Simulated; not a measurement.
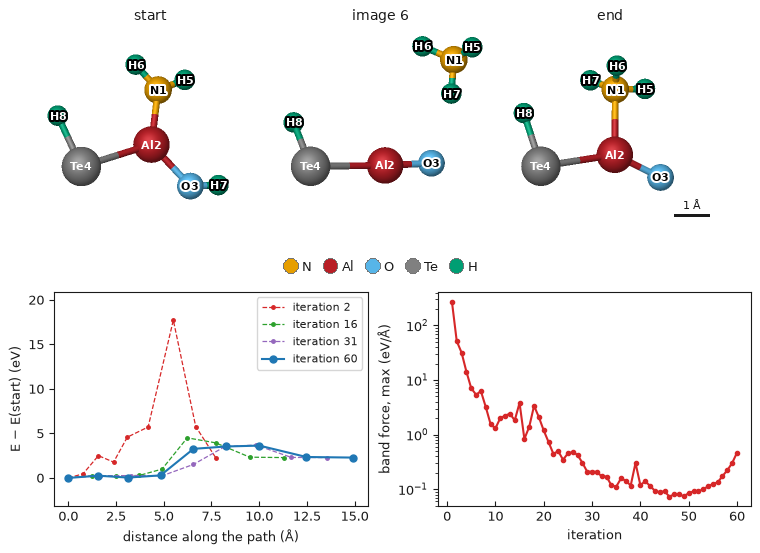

A search for the minimum-energy path of AlNH$_{4}$TeO by the nudged elastic band. Images are numbered from 0 (start) to 8 (end). The plot follows the band through its iterations. A ball-and-stick model, seen at a tilt.

These are results of an electronic-structure code, RHF/def2-mTZVP, not measurements. Run with 7 movable images; climbing image; force threshold 0.05 eV/Å; iteration limit 60; starting path through a guess of the saddle point.

Question: Did the band converge, and can the barrier be trusted?

Answer: The result isn't final. The band hadn't converged when the run stopped after 60 iterations. The largest component of the band force went from 270 to 0.47 eV/Å. The barrier read from it is provisional, though the highest image hardly moved in the last two iterations. The first iteration put the highest image at 62.75 eV. Forward barrier 3.63 eV, backward barrier 1.34 eV, with image 6 at the top; the reaction energy is +2.28 eV. The profile has 2 maxima (images 1, 6) with a dip at image 2 (+0.04 eV), which on an unconverged band is provisional.

Limits of the set-up: Hartree-Fock leaves out electron correlation.

Timing: the run behind this (8 atoms in its input) lasted 9.4 min of wall time on 2 threads of Intel Xeon 6975P-C (Granite Rapids), with a peak memory of 0.28 GiB. The command was `dft run input.yaml --threads 2 --pin off --max-ram 3072MiB --backend cpu --events-out ev --progress --plain --runs-dir out`. The host was shared, and the program was a development build.
